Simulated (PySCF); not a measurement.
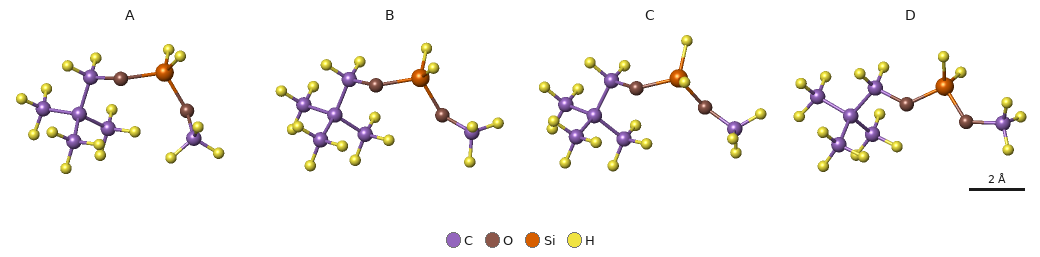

4 geometries from one relaxation of C₆H₁₆O₂Si, in shuffled order. Style: ball-and-stick. Shown at a tilt.

The start comes from GFN2-xTB. Its atoms were then displaced at random by about 0.01 Å.

Method: PBE0-D3(BJ)/def2-SVP geometry optimisation, gas phase (PySCF). 

Put them in the order of the run, from the start to the converged end.

Answer. D, C, B, A. They are steps 0, 12, 19, 30, at +56.5 kJ/mol, +13.0 kJ/mol, +6.01 kJ/mol relative to the last. An H atom moves most after the best rigid fit: 2.31 Å. Largest moves by element: H 2.31 Å, C 1.33 Å, O 1.16 Å, Si 0.55 Å. Among the contacts that change: O–Si 1.555 → 1.653 Å, C–H 1.064 → 1.105 Å, O–Si 1.623 → 1.660 Å, C–H 1.086 → 1.108 Å. Bond angles that change, for instance: O–Si–O 98.9° → 113.6°, O–Si–H 112.8° → 105.5°, O–Si–H 112.3° → 105.5°. Among other motions, groups turn about O–Si by about 110°, C–O by about 90°, O–Si by about 80°. After 30 geometry steps the energy has fallen by 56.5 kJ/mol. Cost: 23 min on 1 thread of Arm Neoverse N1, with other jobs on the host.
